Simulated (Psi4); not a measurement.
**BF2 (SMILES F[B]F): UBOP/cc-pVDZ-F12 (density fitting)**

What is the energy difference between two shapes of BF2 at UBOP/cc-pVDZ-F12 (density fitting)? 

The results are computed with Psi4 1.11.

4 further runs of the same task are left out: 3 that didn't finish, 1 set aside as unsound or not needed.

## Step 1: The structure to begin with

The species is BF2 (3 atoms), meant as a doublet with charge 0. SMILES: `F[B]F`. Geometry: relaxed at PBE0-D4/def2-TZVP.

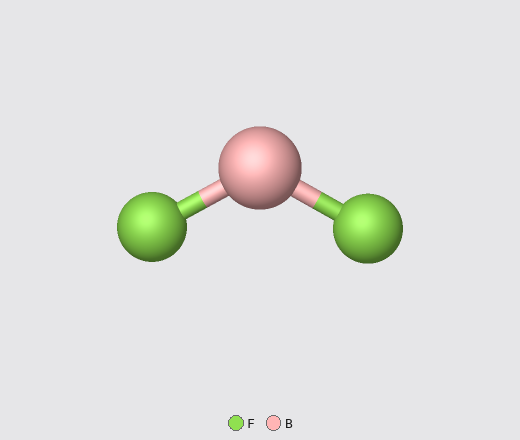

Viewed from a chosen angle; fluorine green, boron pink.

## Step 2: The energy at UBOP/cc-pVDZ-F12 (density fitting)

The input, input.dat:

```
memory 1600 MB

molecule {
  0 2
  F
  B 1 1.306127
  F 2 1.306177 1 121.13842
}

set {
  basis     cc-pVDZ-F12
  reference uks
  scf_type  df
}

e_tot, wfn = energy("bop", return_wfn=True)
```

Command:

```console
$ psi4 input.dat output.dat -n 1
```

output.dat:

```text
Psi4 1.11 release

   => Loading Basis Set <=

    Name: CC-PVDZ-F12
    Role: ORBITAL
    Keyword: BASIS

         ---------------------------------------------------------
                                   SCF
                              UKS Reference
                        1 Threads,   1525 MiB Core
         ---------------------------------------------------------

  ==> Geometry <==

    Molecular point group: cs
    Full point group: Cs

    Geometry (in Angstrom), charge = 0, multiplicity = 2:

       Center              X                  Y                   Z               Mass
    ------------   -----------------  -----------------  -----------------  -----------------
         F           -0.433413394174     1.061623534352     0.000000000000    18.998403162730
         B           -0.433413394174    -0.244503465648     0.000000000000    11.009305360000
         F            0.684570313137    -0.919937241466     0.000000000000    18.998403162730

  Running in cs symmetry.

  Rotational constants: A =      4.79437  B =      0.34283  C =      0.31995 [cm^-1]
  Rotational constants: A = 143731.65518  B =  10277.70947  C =   9591.83357 [MHz]
  Nuclear repulsion =   55.302287879686446

  Charge       = 0
  Multiplicity = 2
  Electrons    = 23
  Nalpha       = 12
  Nbeta        = 11

  ==> Algorithm <==

  SCF Algorithm Type is DF.
  DIIS enabled.
  MOM disabled.
  Fractional occupation disabled.
  Guess Type is SAD.
  Energy threshold   = 1.00e-06
  Density threshold  = 1.00e-06
  Integral threshold = 1.00e-12

  ==> Primary Basis <==

  Basis Set: CC-PVDZ-F12
    Blend: CC-PVDZ-F12
    Number of shells: 36
    Number of basis functions: 90
    Number of Cartesian functions: 96
    Spherical Harmonics?: true
    Max angular momentum: 2

  ==> DFT Potential <==

   => LibXC <=

    Version 7.1.2

   => Composite Functional: BOP <=

    BOP GGA Exchange-Correlation Functional

    Deriv               =              1
    GGA                 =           TRUE
    Meta                =          FALSE

    Exchange Hybrid     =          FALSE
    MP2 Hybrid          =          FALSE

   => Exchange Functionals <=

    1.0000     XC_GGA_X_B88

   => Correlation Functionals <=

    1.0000   XC_GGA_C_OP_B88

   => LibXC Density Thresholds  <==

    XC_GGA_C_OP_B88:  1.00E-14
    XC_GGA_X_B88:  1.00E-15

   => Molecular Quadrature <=

    Radial Scheme          =       TREUTLER
    Pruning Scheme         =           NONE
    Nuclear Scheme         =       TREUTLER

    Blocking Scheme        =         OCTREE
    BS radius alpha        =              1
    Pruning alpha          =              1
    Radial Points          =             75
    Spherical Points       =            302
    Total Points           =          66696
    Total Blocks           =            558
    Max Points             =            255
    Max Functions          =             87
    Weights Tolerance      =       1.00E-15

   => Loading Basis Set <=

    Name: (CC-PVDZ-F12 AUX)
    Role: JKFIT
    Keyword: DF_BASIS_SCF

  ==> Integral Setup <==

  DFHelper Memory: AOs need 0.016 GiB; user supplied 0.970 GiB.
  SCF_SUBTYPE=INCORE selected. In-core MEM_DF algorithm will be used.
  Using in-core AOs.

  ==> MemDFJK: Density-Fitted J/K Matrices <==

    J tasked:                   Yes
    K tasked:                    No
    wK tasked:                   No
    Memory [MiB]:               993
    Algorithm:                 Core
    Schwarz Cutoff:           1E-12
    Mask sparsity (%):       0.9136
    Fitting Condition:        1E-10

   => Auxiliary Basis Set <=

  Basis Set: (CC-PVDZ-F12 AUX)
    Blend: DEF2-UNIVERSAL-JKFIT
    Number of shells: 75
    Number of basis functions: 229
    Number of Cartesian functions: 275
    Spherical Harmonics?: true
    Max angular momentum: 4

  Cached 100.0% of DFT collocation blocks in 0.148 [GiB].

  Minimum eigenvalue in the overlap matrix is 7.1893241633E-04.
  Reciprocal condition number of the overlap matrix is 1.2060057272E-04.
    Using symmetric orthogonalization.

  ==> Pre-Iterations <==

  SCF Guess: Superposition of Atomic Densities via on-the-fly atomic UHF (no occupation information).

   -------------------------
    Irrep   Nso     Nmo
   -------------------------
     A'        63      63
     A"        27      27
   -------------------------
    Total      90      90
   -------------------------

  ==> Iterations <==

                           Total Energy        Delta E     RMS |[F,P]|

   @DF-UKS iter SAD:  -224.20968538579788   -2.24210e+02   0.00000e+00
   @DF-UKS iter   1:  -224.52764476779370   -3.17959e-01   8.40423e-03 ADIIS/DIIS
   @DF-UKS iter   2:  -224.30369115510675    2.23954e-01   1.54456e-02 ADIIS/DIIS
   @DF-UKS iter   3:  -224.61667045831558   -3.12979e-01   1.53002e-03 ADIIS/DIIS
   @DF-UKS iter   4:  -224.62162169919000   -4.95124e-03   1.52486e-04 ADIIS/DIIS
   @DF-UKS iter   5:  -224.62166687366437   -4.51745e-05   3.74856e-05 DIIS
   @DF-UKS iter   6:  -224.62166911025568   -2.23659e-06   3.60017e-06 DIIS
   @DF-UKS iter   7:  -224.62166913273145   -2.24758e-08   1.75078e-06 DIIS
   @DF-UKS iter   8:  -224.62166913470332   -1.97187e-09   1.30142e-06 DIIS
   @DF-UKS iter   9:  -224.62166913703072   -2.32740e-09   9.53127e-08 DIIS
  Energy and wave function converged.

  ==> Post-Iterations <==

   Electrons on quadrature grid:
      Nalpha   =   11.9999986987 ; deviation = -1.301e-06
      Nbeta    =   10.9999982148 ; deviation = -1.785e-06
      Ntotal   =   22.9999969135 ; deviation = -3.087e-06

   @Spin Contamination Metric:   1.354712293E-03
   @S^2 Expected:                7.500000000E-01
   @S^2 Observed:                7.513547123E-01
   @S   Expected:                5.000000000E-01
   @S   Observed:                5.000000000E-01

    Orbital Energies [Eh]
    ---------------------

    Alpha Occupied:

       1Ap   -24.326452     2Ap   -24.326437     3Ap    -6.665441
       4Ap    -1.162083     5Ap    -1.137955     6Ap    -0.538306
       7Ap    -0.501420     1App   -0.455621     8Ap    -0.450858
       2App   -0.404567     9Ap    -0.388902    10Ap    -0.205738

    Alpha Virtual:

       3App   -0.059698    11Ap     0.006862    12Ap     0.015523
      13Ap     0.016847     4App    0.024680    14Ap     0.119255
      15Ap     0.128809    16Ap     0.143931    17Ap     0.149724
       5App    0.156141     6App    0.157912    18Ap     0.163765
      19Ap     0.222002    20Ap     0.224608     7App    0.228632
      21Ap     0.326175    22Ap     0.360618    23Ap     0.389955
      24Ap     0.447119     8App    0.512208    25Ap     0.582030
       9App    0.601352    26Ap     0.793899    27Ap     0.859577
      10App    0.899406    28Ap     0.904832    11App    0.910642
      29Ap     0.926125    30Ap     0.937362    31Ap     0.967693
      12App    1.130863    32Ap     1.145346    33Ap     1.172316
      13App    1.329836    14App    1.362063    34Ap     1.407555
      35Ap     1.465092    36Ap     1.540408    37Ap     1.605974
      15App    1.628508    16App    1.714432    38Ap     1.844181
      39Ap     1.876655    17App    2.288284    40Ap     2.310193
      41Ap     2.318717    42Ap     2.401585    18App    2.419805
      43Ap     2.609836    44Ap     2.858285    19App    4.209314
      45Ap     4.227281    46Ap     4.237608    20App    4.240126
      47Ap     4.500713    48Ap     4.516620    49Ap     4.881694
      21App    5.134842    22App    5.150774    50Ap     5.176179
      51Ap     5.211413    23App    5.265184    24App    5.376665
      52Ap     5.393850    25App    5.416242    53Ap     5.425729
      54Ap     5.558751    55Ap     5.701616    56Ap     6.228373
      57Ap     6.485792    58Ap    11.843966    59Ap    11.906397
      26App   19.731478    27App   19.736849    60Ap    19.745131
      61Ap    19.747780    62Ap    20.105415    63Ap    20.155465

    Beta Occupied:

       1Ap   -24.324222     2Ap   -24.324208     3Ap    -6.655015
       4Ap    -1.157642     5Ap    -1.133299     6Ap    -0.533106
       7Ap    -0.494499     1App   -0.451346     8Ap    -0.437820
       2App   -0.403280     9Ap    -0.384826

    Beta Virtual:

      10Ap    -0.131408     3App   -0.026689    11Ap     0.014842
      12Ap     0.019051     4App    0.033921    13Ap     0.034728
      14Ap     0.126906    15Ap     0.139229    16Ap     0.153772
      17Ap     0.154402     5App    0.158086     6App    0.162336
      18Ap     0.173015    19Ap     0.228719    20Ap     0.249410
       7App    0.250240    21Ap     0.341474    22Ap     0.381921
      23Ap     0.407195    24Ap     0.467208     8App    0.542637
      25Ap     0.607828     9App    0.620220    26Ap     0.808842
      27Ap     0.879548    10App    0.901587    11App    0.912443
      28Ap     0.913328    29Ap     0.936707    30Ap     0.942185
      31Ap     0.970435    32Ap     1.153326    12App    1.157858
      33Ap     1.223724    13App    1.329898    14App    1.368730
      34Ap     1.413909    35Ap     1.471402    36Ap     1.554147
      37Ap     1.613041    15App    1.638653    16App    1.726095
      38Ap     1.851741    39Ap     1.898607    40Ap     2.346575
      17App    2.350501    41Ap     2.361722    42Ap     2.429206
      18App    2.447627    43Ap     2.635189    44Ap     2.877864
      19App    4.211029    45Ap     4.234072    20App    4.242132
      46Ap     4.243835    47Ap     4.508622    48Ap     4.525720
      49Ap     4.901365    21App    5.139917    22App    5.152836
      50Ap     5.182741    51Ap     5.216490    23App    5.282271
      24App    5.381964    52Ap     5.401591    25App    5.422125
      53Ap     5.430906    54Ap     5.566331    55Ap     5.730468
      56Ap     6.246334    57Ap     6.492487    58Ap    11.850092
      59Ap    11.911080    26App   19.732675    27App   19.738082
      60Ap    19.750964    61Ap    19.753763    62Ap    20.110986
      63Ap    20.160403

    Final Occupation by Irrep:
             Ap   App
    DOCC [     9,    2 ]
    SOCC [     1,    0 ]
    NA   [    10,    2 ]
    NB   [     9,    2 ]

  @DF-UKS Final Energy:  -224.62166913703072

   => Energetics <=

    Nuclear Repulsion Energy =             55.3022878796864461
    One-Electron Energy =                -421.0397676581086444
    Two-Electron Energy =                 166.0684723142994415
    DFT Exchange-Correlation Energy =     -24.9526616729079507
    Empirical Dispersion Energy =           0.0000000000000000
    VV10 Nonlocal Energy =                  0.0000000000000000
    Total Energy =                       -224.6216691370307217

  UHF NO Occupations:
  HONO-2 :    9 Ap 1.9997338
  HONO-1 :    2App 1.9996527
  HONO-0 :   10 Ap 1.0000000
  LUNO+0 :    3App 0.0003473
  LUNO+1 :   11 Ap 0.0002662
  LUNO+2 :   12 Ap 0.0000507
  LUNO+3 :   13 Ap 0.0000046

Computation Completed

Properties will be evaluated at   0.000000,   0.000000,   0.000000 [a0]

Properties computed using the SCF density matrix

 Multipole Moments:

 ------------------------------------------------------------------------------------
     Multipole            Electronic (a.u.)      Nuclear  (a.u.)        Total (a.u.)
 ------------------------------------------------------------------------------------

 L = 1.  Multiply by 2.5417464519 to convert [e a0] to [Debye]
 Dipole X            :         -0.2285696            0.1763971           -0.0521725
 Dipole Y            :         -0.1288412            0.0995117           -0.0293296
 Dipole Z            :          0.0000000            0.0000000            0.0000000
 Magnitude           :                                                    0.0598515

 ------------------------------------------------------------------------------------

	total time  =          3 seconds =       0.05 minutes

    Psi4 run time: 0:00:03.29
```

Wall time 4.8 s (1 thread of AMD EPYC 7B13 (Zen 3), shared host); peak memory 0.37 GiB.

(Continued in part 2 of 2.)
